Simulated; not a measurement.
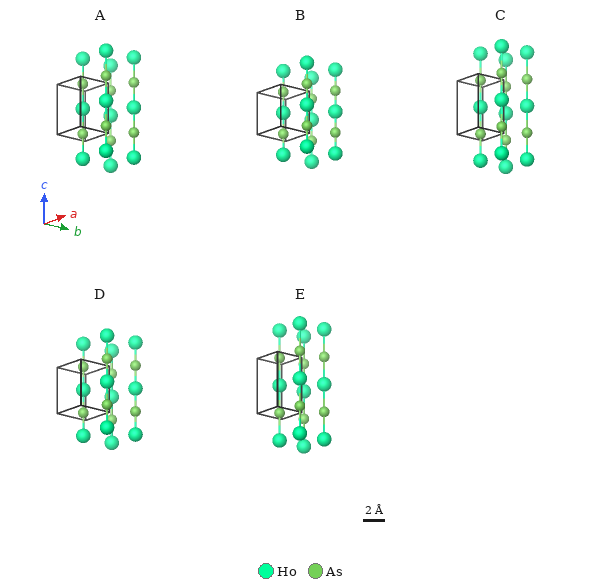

5 geometries from one relaxation of crystalline HoAs (a generated structure, set up in P4/mmm) (coarse preliminary run), in shuffled order. The picture is a ball-and-stick view of the cell of the calculation, repeated 2 × 2 × 1 with one cell outlined, seen from a free direction.

Theory: DFT PBE, scalar-relativistic, plane waves, PAW; 4f electrons in the core of a trivalent norm-conserving potential. (plane-wave cutoff 690 eV; k-point mesh 6 × 6 × 4; occupations gaussian; smearing width 0.1 eV; no spin polarisation; cell and atoms relaxed; force threshold 0.04 eV/Å; at most 70 steps)

> Order the frames from highest to lowest energy.

B, D, A, C, E. They are steps 0, 2, 4, 6, 12, at +2094 meV per atom, +835 meV per atom, +294 meV per atom, +42.9 meV per atom relative to the last. Over 10 accepted moves (12 points after the start) the energy falls by 2094 meV per atom. All forces vanish by symmetry, so only the cell relaxes. Pressure: 36.29 GPa at the start and 0.02 GPa at the end. The SCF was repeated twice at an unchanged geometry on a basis and grid sized afresh for the cell, which shifted the energy by 18.6 meV per atom at most. The atoms keep their places relative to the cell (all moves are under 0.005 Å). The volume changes by −3.6 %, with a = b 3.659 → 3.135 Å (−14.3 %), c 4.330 → 5.684 Å (+31.3 %). Some distances before and after: As–Ho 2.165 → 2.842 Å, As–As 3.659 → 3.135 Å, Ho–Ho 3.659 → 3.135 Å. The space group stays P4/mmm (No. 123).

The PBE cell relaxation behind this (2 atoms in its input) took 54 s (wall time) on one thread of Arm Neoverse V1, with a peak memory of 0.35 GiB. The command was `dft run input.yaml --threads 1 --pin off --max-ram 2560MiB --backend cpu --events-out ev --progress --plain --runs-dir out`. The host was shared, so the time is rough. The program was a development build.
